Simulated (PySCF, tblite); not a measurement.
# C5H5NS: bond homolysis, EPR parameters, part 3 of 4

tblite 0.8.0 and PySCF 2.14.0. Atoms count from 0. The steps go on from the part before.

### Step 18. Optimising the geometry with GFN2-xTB

This step treats C₅H₄NS radical, labelled `S=c1c[c]cc[nH]1` (the label fixes atoms and charge, not where charge and spin sit).

The job: settings as JSON, then the geometry in Å.

```
{"job": {"kind": "relax", "xc": "GFN2-xTB", "basis": "xTB"}, "charge": 0, "multiplicity": 2}
S      3.056300     0.178200    -0.020700
C      1.369700     0.141900    -0.032900
C      0.518900     1.261000    -0.017100
C     -0.862100     1.137900    -0.035400
C     -1.459800    -0.171000     0.012600
C     -0.635000    -1.250900     0.002600
N      0.719700    -1.075200    -0.005100
H      0.985300     2.260000    -0.027600
H     -2.528500    -0.308400     0.004400
H     -0.988700    -2.283700     0.029300
H      1.330000    -1.892600     0.006400
```

Standard output:

```text
step      E/eV     max force
  0    -511.59409    2.054
  1    -511.69959    0.660
  2    -511.72080    0.373
  3    -511.73242    0.227
  4    -511.73431    0.116
  5    -511.73526    0.091
  6    -511.73645    0.119
  7    -511.73721    0.068
  8    -511.73753    0.051
  9    -511.73765    0.033
 10    -511.73775    0.034
 11    -511.73784    0.023
 12    -511.73788    0.015
 13    -511.73790    0.010
 14    -511.73791    0.010
```

The steps of the relaxation:

```
step  energy from step 0 (eV)  largest force (eV/Å)
   0                   0.0000                2.0538
   1                  -0.1055                0.6600
   2                  -0.1267                0.3726
   3                  -0.1383                0.2272
   4                  -0.1402                0.1158
   5                  -0.1412                0.0910
   6                  -0.1424                0.1189
   7                  -0.1431                0.0679
   8                  -0.1434                0.0512
   9                  -0.1436                0.0331
  10                  -0.1437                0.0342
  11                  -0.1438                0.0227
  12                  -0.1438                0.0147
  13                  -0.1438                0.0103
  14                  -0.1438                0.0100
```

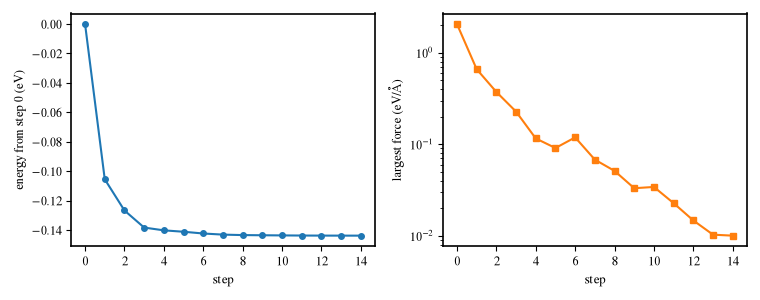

Energy and largest force along the relaxation.

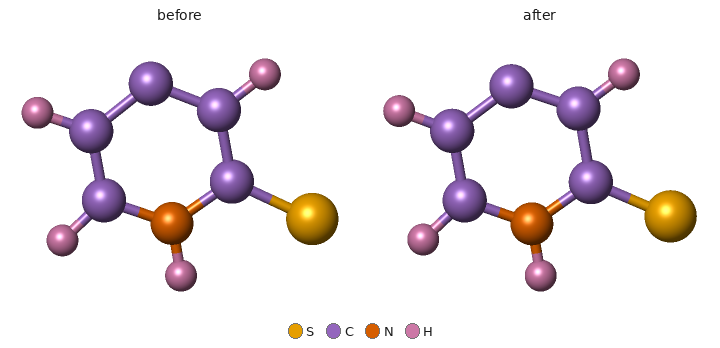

Before and after, at one scale.

Distances of close pairs at the start and the end, largest changes first:

```
 bond  before (Å)  after (Å)  change (Å)
C2–C3       1.387      1.342      -0.045
C3–C4       1.440      1.402      -0.038
S0–C1       1.687      1.654      -0.033
C1–C2       1.406      1.436      +0.030
C2–H7       1.103      1.077      -0.025
C1–N6       1.380      1.365      -0.015
C5–H9       1.092      1.080      -0.012
C5–N6       1.366      1.354      -0.012
```

The next job starts from the end point, and lists it.

### Step 19. Infrared spectrum with GFN2-xTB

The job: settings as JSON, then the geometry in Å.

```
{"job": {"kind": "ir", "xc": "GFN2-xTB", "basis": "xTB"}, "charge": 0, "multiplicity": 2}
S      3.008315     0.203917    -0.025521
C      1.356248     0.121326    -0.017628
C      0.502193     1.275883    -0.024683
C     -0.827491     1.095544    -0.019172
C     -1.441519    -0.164810    -0.001782
C     -0.620634    -1.250534     0.007801
N      0.723748    -1.088369    -0.002123
H      0.972369     2.244960    -0.034028
H     -2.513362    -0.270621     0.005121
H     -0.980667    -2.268319     0.024928
H      1.326587    -1.901864     0.003612
```

Standard output:

```text
mode    cm-1     km/mol
  1     127.2      3.99
  2     284.0      8.74
  3     330.7      2.08
  4     410.3      0.09
  5     426.5      1.82
  6     563.1     27.87
  7     609.2     11.41
  8     660.1     98.20
  9     729.5      9.03
 10     770.4      2.65
 11     842.4      3.25
 12     868.9      0.55
 13     923.0     25.70
 14    1063.5     22.70
 15    1102.6     15.72
 16    1126.4    106.29
 17    1169.9     13.16
 18    1221.7      1.11
 19    1271.1      0.23
 20    1344.8     11.72
 21    1407.3     44.82
 22    1501.3    118.31
 23    1563.2      5.64
 24    3075.0     11.13
 25    3110.9     17.54
 26    3111.3      3.07
 27    3395.6     26.21
ZPE 197.442  H(298)-E 215.422  G(298)-E 116.829 kJ/mol  S 330.68 J/(mol K)
```

The strongest bands and the atoms that carry them (share of the mass-weighted mode):

```
cm⁻¹  km/mol                                atoms
 563    27.9   C3 39 %, C2 18 %, N6 17 %, C5 15 %
 660    98.2                             H10 77 %
 923    25.7            N6 37 %, C2 31 %, C4 11 %
1064    22.7   H7 25 %, C4 23 %, C3 13 %, H8 13 %
1126   106.3                    C1 55 %, H10 12 %
1407    44.8  N6 36 %, C5 19 %, H10 15 %, C1 12 %
1501   118.3            C4 37 %, C5 31 %, C3 10 %
3396    26.2                             H10 94 %
```

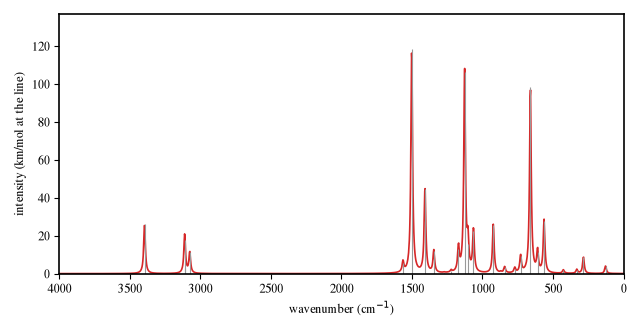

The infrared spectrum from these modes, unscaled. Lines are broadened to a width of 14 cm⁻¹ (Lorentzian).

### Step 20. Optimising the geometry at PBE0-D3(BJ)/def2-SVP

This step treats C5H4NS radical, labelled `S=c1c[c]cc[nH]1` (the label fixes atoms and charge, not where charge and spin sit).

Settings changed since step 19:

```diff
@@ -1,2 +1,2 @@
-{"job": {"kind": "ir", "xc": "GFN2-xTB", "basis": "xTB"}, "charge": 0, "multiplicity": 2}
+{"job": {"xc": "PBE0", "basis": "def2-SVP", "d3": "d3bj", "grid": 1, "kind": "geom"}, "charge": 0, "multiplicity": 2}
 S      3.008315     0.203917    -0.025521
```

Standard output:

```text
step   0  E = -645.07566534  max force = 0.017536
step   1  E = -645.07783599  max force = 0.005775
step   2  E = -645.07791912  max force = 0.001031
step   3  E = -645.07792126  max force = 0.000085
optimisation converged
```

Run time: 62 s. Hardware: 1 thread of Arm Neoverse N1, shared host.

The steps of the relaxation:

```
step  energy from step 0 (eV)  largest force component (eV/Å)
   0                   0.0000                          0.9017
   1                  -0.0591                          0.2970
   2                  -0.0613                          0.0530
   3                  -0.0614                          0.0044
```

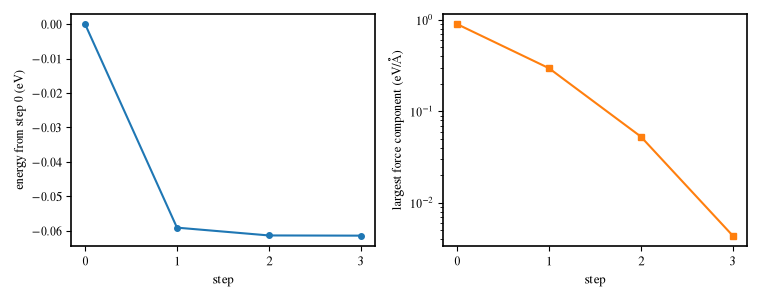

Energy and force, step by step.

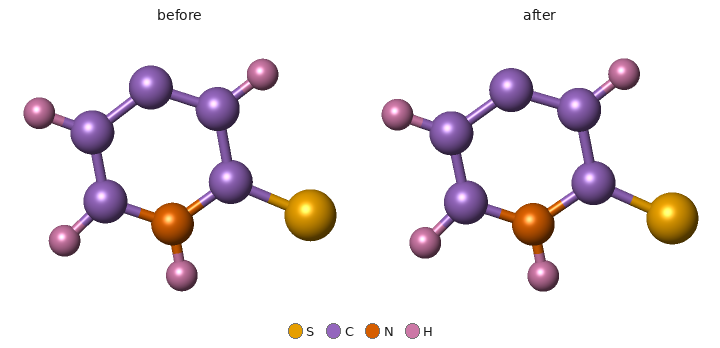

The geometry before (left) and after (right).

Distances of close pairs at the start and the end, largest changes first:

```
  bond  before (Å)  after (Å)  change (Å)
 C1–N6       1.365      1.387      +0.022
 C2–H7       1.077      1.091      +0.014
 C4–H8       1.077      1.090      +0.013
 C5–H9       1.080      1.092      +0.013
 C1–C2       1.436      1.447      +0.011
 C4–C5       1.361      1.370      +0.009
 C2–C3       1.342      1.350      +0.008
N6–H10       1.013      1.016      +0.004
```

The final coordinates are the input of the step that follows.

```
                         at the end point                value
  point group (found at 0.08 Å tolerance)                   Cs
rotational constants (GHz, main isotopes)  6.138, 1.680, 1.319
                        dipole moment (D)                 4.87
                                     ⟨S²⟩                0.762
```

### Step 21. Single point (C₅H₄NS radical, S=c1c[c]cc[nH]1): M06-2X/def2-TZVP

Geometry: PBE0-D3(BJ)/def2-SVP.

The job: settings as JSON, then the geometry in Å.

```
{"job": {"kind": "sp", "xc": "M06-2X", "basis": "def2-TZVP", "grid": 3}, "charge": 0, "multiplicity": 2}
S      3.043787     0.180106    -0.025914
C      1.388000     0.139725    -0.018031
C      0.509384     1.288987    -0.028284
C     -0.822804     1.069152    -0.020002
C     -1.475131    -0.173233    -0.002107
C     -0.627780    -1.249654     0.007600
N      0.714618    -1.072330    -0.000120
H      0.970548     2.277665    -0.042193
H     -2.558029    -0.296886     0.003827
H     -0.974610    -2.285288     0.021690
H      1.330569    -1.880860     0.007135
```

Standard output:

```text
coarse grid: 47224 points
cycle   1  E = -645.6788037442  dE =  1.628e+00  |g| = 3.532e-01  |ddm| = 2.089e+00
cycle   2  E = -645.6055873036  dE =  7.322e-02  |g| = 5.458e-01  |ddm| = 1.177e+00
cycle   3  E = -645.7707814111  dE = -1.652e-01  |g| = 5.313e-02  |ddm| = 6.311e-01
cycle   4  E = -645.7730185913  dE = -2.237e-03  |g| = 3.569e-02  |ddm| = 1.109e-01
cycle   5  E = -645.7739822086  dE = -9.636e-04  |g| = 1.363e-02  |ddm| = 4.940e-02
cycle   6  E = -645.7742622126  dE = -2.800e-04  |g| = 8.018e-03  |ddm| = 3.470e-02
cycle   7  E = -645.7743540248  dE = -9.181e-05  |g| = 3.364e-03  |ddm| = 2.124e-02
cycle   8  E = -645.7743690610  dE = -1.504e-05  |g| = 1.669e-03  |ddm| = 8.429e-03
cycle   9  E = -645.7743726989  dE = -3.638e-06  |g| = 6.600e-04  |ddm| = 3.423e-03
final grid: 142608 points
cycle  10  E = -645.7751027462  dE = -9.415e-06  |g| = 1.546e-03  |ddm| = 1.704e-02
cycle  11  E = -645.7751032226  dE = -4.764e-07  |g| = 1.362e-03  |ddm| = 2.968e-03
cycle  12  E = -645.7751041828  dE = -9.602e-07  |g| = 3.530e-04  |ddm| = 1.703e-03
cycle  13  E = -645.7751043543  dE = -1.715e-07  |g| = 1.883e-04  |ddm| = 5.555e-04
cycle  14  E = -645.7751044769  dE = -1.227e-07  |g| = 1.028e-04  |ddm| = 6.163e-04
cycle  15  E = -645.7751045228  dE = -4.590e-08  |g| = 6.778e-05  |ddm| = 4.624e-04
cycle  16  E = -645.7751045341  dE = -1.124e-08  |g| = 2.816e-05  |ddm| = 2.557e-04
cycle  17  E = -645.7751045354  dE = -1.303e-09  |g| = 1.038e-05  |ddm| = 8.795e-05
converged SCF energy = -645.7751045354
```

Run time: 2.2 min. Hardware: 1 thread of Arm Neoverse N1, shared host; peak memory 0.91 GiB.

### Step 22. Optimising the geometry with GFN2-xTB

This step treats C₅H₄NS radical, labelled `S=C1C=CC=C[N]1` (the label fixes atoms and charge, not where charge and spin sit).

The job: settings as JSON, then the geometry in Å.

```
{"job": {"kind": "relax", "xc": "GFN2-xTB", "basis": "xTB"}, "charge": 0, "multiplicity": 2}
S      3.056300     0.178200    -0.020700
C      1.369700     0.141900    -0.032900
C      0.518900     1.261000    -0.017100
C     -0.862100     1.137900    -0.035400
C     -1.459800    -0.171000     0.012600
C     -0.635000    -1.250900     0.002600
N      0.719700    -1.075200    -0.005100
H      0.985300     2.260000    -0.027600
H     -1.488300     2.004100    -0.024200
H     -2.546900    -0.304200     0.011000
H     -0.986300    -2.285000     0.017100
```

Standard output:

```text
step      E/eV     max force
  0    -512.84622    3.203
  1    -513.05697    1.033
  2    -513.10645    0.704
  3    -513.14952    0.487
  4    -513.15949    0.269
  5    -513.16414    0.158
  6    -513.16608    0.159
  7    -513.16786    0.156
  8    -513.16875    0.098
  9    -513.16925    0.064
 10    -513.16963    0.076
 11    -513.17002    0.082
 12    -513.17033    0.051
 13    -513.17046    0.021
 14    -513.17049    0.011
 15    -513.17050    0.010
 16    -513.17051    0.008
```

Step by step:

```
step  energy from step 0 (eV)  largest force (eV/Å)
   0                   0.0000                3.2034
   1                  -0.2107                1.0328
   2                  -0.2602                0.7042
   3                  -0.3033                0.4868
   4                  -0.3133                0.2686
   5                  -0.3179                0.1581
   6                  -0.3199                0.1592
   7                  -0.3216                0.1563
   8                  -0.3225                0.0978
   9                  -0.3230                0.0635
  10                  -0.3234                0.0756
  11                  -0.3238                0.0823
  12                  -0.3241                0.0506
  13                  -0.3242                0.0208
  14                  -0.3243                0.0112
  15                  -0.3243                0.0105
  16                  -0.3243                0.0075
```

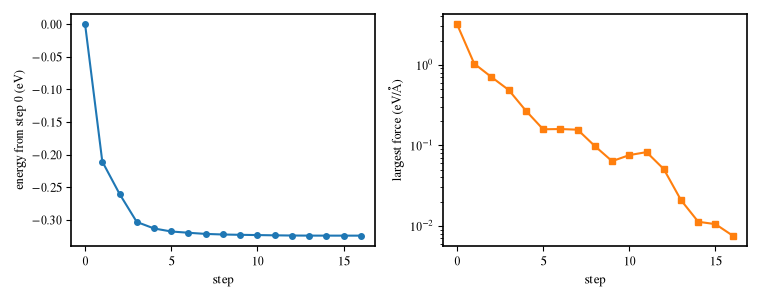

Energy and force, step by step.

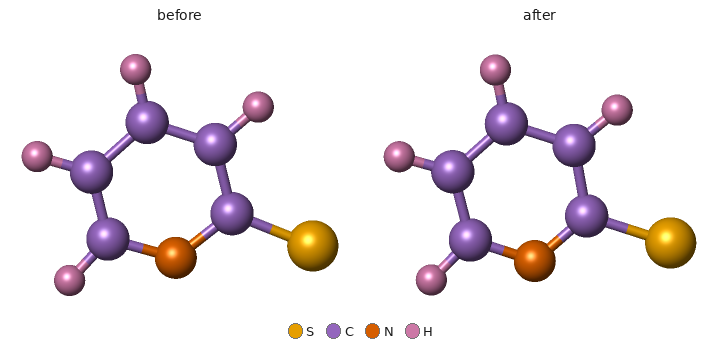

Before and after, at one scale.

Distances of close pairs at the start and the end, largest changes first:

```
 bond  before (Å)  after (Å)  change (Å)
C5–N6       1.366      1.313      -0.053
C1–N6       1.380      1.330      -0.050
C3–C4       1.440      1.390      -0.050
C4–C5       1.359      1.388      +0.029
S0–C1       1.687      1.714      +0.027
C2–H7       1.103      1.078      -0.025
C4–H9       1.095      1.078      -0.017
C3–H8       1.069      1.080      +0.012
```

The next job starts from the end point, and lists it.

### Step 23. Vibrational analysis with GFN2-xTB

The job: settings as JSON, then the geometry in Å.

```
{"job": {"kind": "ir", "xc": "GFN2-xTB", "basis": "xTB"}, "charge": 0, "multiplicity": 2}
S      2.996922     0.231020    -0.025368
C      1.290000     0.080806    -0.017891
C      0.506248     1.250973    -0.024175
C     -0.865942     1.127062    -0.016899
C     -1.437865    -0.139408    -0.000779
C     -0.581760    -1.232405     0.003710
N      0.727042    -1.123795    -0.005294
H      0.991670     2.213360    -0.034035
H     -1.488403     2.010125    -0.023183
H     -2.507060    -0.274553     0.008388
H     -0.959282    -2.246445     0.015751
```

Standard output:

```text
mode    cm-1     km/mol
  1     144.4      0.00
  2     269.6      0.77
  3     361.9      3.07
  4     420.9      2.14
  5     428.0      0.02
  6     578.6     11.94
  7     678.9      5.41
  8     707.9      2.44
  9     743.8     26.55
 10     846.0      1.84
 11     904.1      0.02
 12     920.5      0.07
 13     956.6     35.50
 14    1084.7      0.32
 15    1089.6      1.86
 16    1111.8      5.64
 17    1158.2      0.65
 18    1226.9      1.80
 19    1277.3      2.16
 20    1368.8      3.33
 21    1405.8     13.02
 22    1511.9     43.16
 23    1547.7     12.26
 24    3058.3     15.28
 25    3075.5     14.71
 26    3108.3     21.94
 27    3109.3      9.92
ZPE 197.955  H(298)-E 215.468  G(298)-E 117.625 kJ/mol  S 328.17 J/(mol K)
```

Which atoms move in the most intense modes:

```
cm⁻¹  km/mol                                atoms
 744    26.6  H9 35 %, H8 19 %, H10 14 %, H7 13 %
 957    35.5   N6 28 %, C2 21 %, C4 18 %, C3 10 %
1406    13.0   C5 24 %, C2 14 %, C3 14 %, C1 13 %
1512    43.2   C4 41 %, C1 13 %, C3 13 %, C2 10 %
1548    12.3   C3 32 %, C5 28 %, C2 16 %, N6 13 %
3058    15.3                             H10 92 %
3076    14.7                              H8 88 %
3108    21.9                     H9 46 %, H7 46 %
```

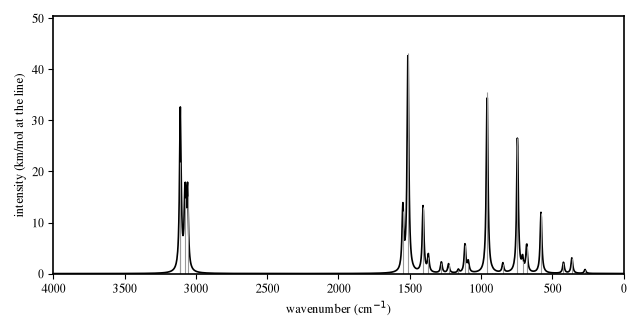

The infrared spectrum from these modes, unscaled. Lines are broadened to a width of 14 cm⁻¹ (Lorentzian).

### Step 24. Geometry optimisation at PBE0-D3(BJ)/def2-SVP

This step treats C₅H₄NS radical, labelled `S=C1C=CC=C[N]1` (the label fixes atoms and charge, not where charge and spin sit).

Settings changed since step 23:

```diff
@@ -1,2 +1,2 @@
-{"job": {"kind": "ir", "xc": "GFN2-xTB", "basis": "xTB"}, "charge": 0, "multiplicity": 2}
+{"job": {"xc": "PBE0", "basis": "def2-SVP", "d3": "d3bj", "grid": 1, "kind": "geom"}, "charge": 0, "multiplicity": 2}
 S      2.996922     0.231020    -0.025368
```

Standard output:

```text
step   0  E = -645.11567698  max force = 0.015851
step   1  E = -645.11718093  max force = 0.006510
step   2  E = -645.11729294  max force = 0.001568
step   3  E = -645.11730054  max force = 0.000126
optimisation converged
```

It took 61 s on 1 thread of Arm Neoverse N1, shared host.

Relaxation path:

```
step  energy from step 0 (eV)  largest force component (eV/Å)
   0                   0.0000                          0.8151
   1                  -0.0409                          0.3348
   2                  -0.0440                          0.0806
   3                  -0.0442                          0.0065
```

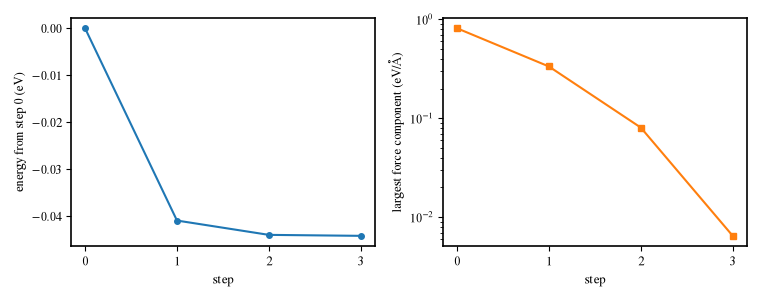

Energy and largest force along the relaxation.

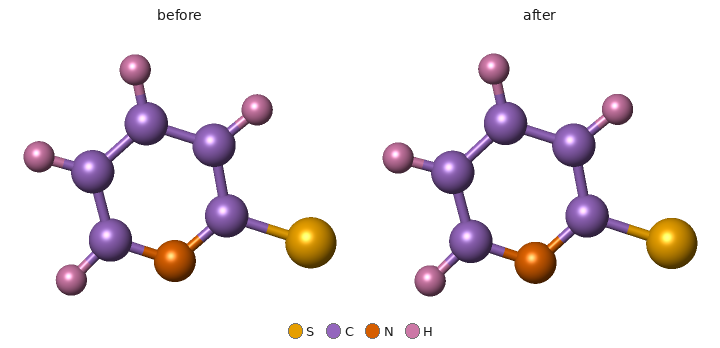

The geometry before (left) and after (right).

Close pairs (by a distance rule), those that changed most:

```
  bond  before (Å)  after (Å)  change (Å)
 C1–N6       1.330      1.348      +0.018
 C4–C5       1.388      1.404      +0.015
C5–H10       1.082      1.097      +0.014
 C4–H9       1.078      1.092      +0.014
 S0–C1       1.714      1.727      +0.014
 C2–H7       1.078      1.091      +0.013
 C3–H8       1.080      1.093      +0.012
 C2–C3       1.378      1.390      +0.012
```

The next job starts from the end point, and lists it.

```
                         at the end point                value
  point group (found at 0.08 Å tolerance)                   Cs
rotational constants (GHz, main isotopes)  5.848, 1.694, 1.313
                        dipole moment (D)                 3.95
                                     ⟨S²⟩                0.774
```

### Step 25. Single point (C5H4NS radical, S=C1C=CC=C[N]1): M06-2X/def2-TZVP

Geometry: PBE0-D3(BJ)/def2-SVP.

The job: settings as JSON, then the geometry in Å.

```
{"job": {"kind": "sp", "xc": "M06-2X", "basis": "def2-TZVP", "grid": 3}, "charge": 0, "multiplicity": 2}
S      3.017766     0.235701    -0.026007
C      1.296590     0.091757    -0.015807
C      0.501194     1.261435    -0.021214
C     -0.882967     1.138071    -0.013158
C     -1.433776    -0.140363     0.000128
C     -0.565075    -1.243033     0.004789
N      0.751284    -1.140510    -0.002933
H      0.993192     2.235041    -0.031594
H     -1.521058     2.024927    -0.017166
H     -2.514978    -0.293133     0.006948
H     -0.975172    -2.259928     0.015410
```

Standard output:

```text
coarse grid: 47224 points
cycle   1  E = -645.7271308321  dE =  1.498e+00  |g| = 3.216e-01  |ddm| = 2.106e+00
cycle   2  E = -645.7135462964  dE =  1.358e-02  |g| = 4.264e-01  |ddm| = 9.229e-01
cycle   3  E = -645.8101487145  dE = -9.660e-02  |g| = 4.412e-02  |ddm| = 4.747e-01
cycle   4  E = -645.8129559527  dE = -2.807e-03  |g| = 3.415e-02  |ddm| = 1.211e-01
cycle   5  E = -645.8141479905  dE = -1.192e-03  |g| = 1.769e-02  |ddm| = 5.072e-02
cycle   6  E = -645.8146962210  dE = -5.482e-04  |g| = 1.015e-02  |ddm| = 3.641e-02
cycle   7  E = -645.8149436492  dE = -2.474e-04  |g| = 4.989e-03  |ddm| = 3.101e-02
cycle   8  E = -645.8150075395  dE = -6.389e-05  |g| = 2.123e-03  |ddm| = 1.896e-02
cycle   9  E = -645.8150137894  dE = -6.250e-06  |g| = 1.156e-03  |ddm| = 4.332e-03
final grid: 142608 points
cycle  10  E = -645.8158558684  dE = -1.085e-05  |g| = 1.449e-03  |ddm| = 1.722e-02
cycle  11  E = -645.8158560444  dE = -1.760e-07  |g| = 1.744e-03  |ddm| = 3.107e-03
cycle  12  E = -645.8158577772  dE = -1.733e-06  |g| = 3.383e-04  |ddm| = 1.429e-03
cycle  13  E = -645.8158580933  dE = -3.160e-07  |g| = 2.040e-04  |ddm| = 9.101e-04
cycle  14  E = -645.8158582525  dE = -1.592e-07  |g| = 1.356e-04  |ddm| = 7.200e-04
cycle  15  E = -645.8158583110  dE = -5.853e-08  |g| = 6.443e-05  |ddm| = 5.223e-04
cycle  16  E = -645.8158583199  dE = -8.879e-09  |g| = 3.102e-05  |ddm| = 2.049e-04
converged SCF energy = -645.8158583199
```

It took 2 min on 1 thread of Arm Neoverse N1, shared host; peak memory 0.91 GiB.

(Continued in part 4 of 4.)
